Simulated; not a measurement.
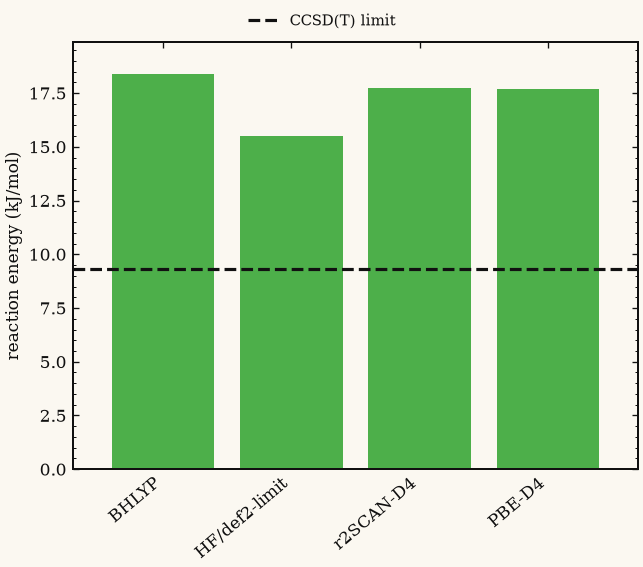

Electronic reaction energy of HfH₂O₂ClF ([OH][Hf]([OH])([F])[Cl]) + HCl (Cl) → HfH₂O₂Cl₂ ([OH][Hf]([OH])([Cl])[Cl]) + HF (F) (SMILES in brackets) at several levels (functionals in def2-TZVPP unless a basis is named), isolated molecules at PBE0-D4 triple-zeta geometries, minima by their frequencies, no zero-point or thermal terms. The line is frozen-core CCSD(T) at the basis limit (MP2 extrapolated from triple and quadruple zeta, plus CCSD(T) less MP2 in a smaller set). No dispersion term is added to BHLYP. Core potentials past Kr.

> What range do the values span, the line included?

From 9.3 kJ/mol (CCSD(T) limit) to 18.4 kJ/mol (BHLYP).

> Which level comes closest to the line (CCSD(T) limit), and which misses most?

Closest HF/def2-limit (15.5 kJ/mol), against 9.3 kJ/mol; farthest BHLYP (18.4 kJ/mol).

Known limits of this run: outer-core shells are correlated without core-valence functions, which makes the correlated values less sure; spin-orbit coupling is left out, and with Hf it can shift these values.
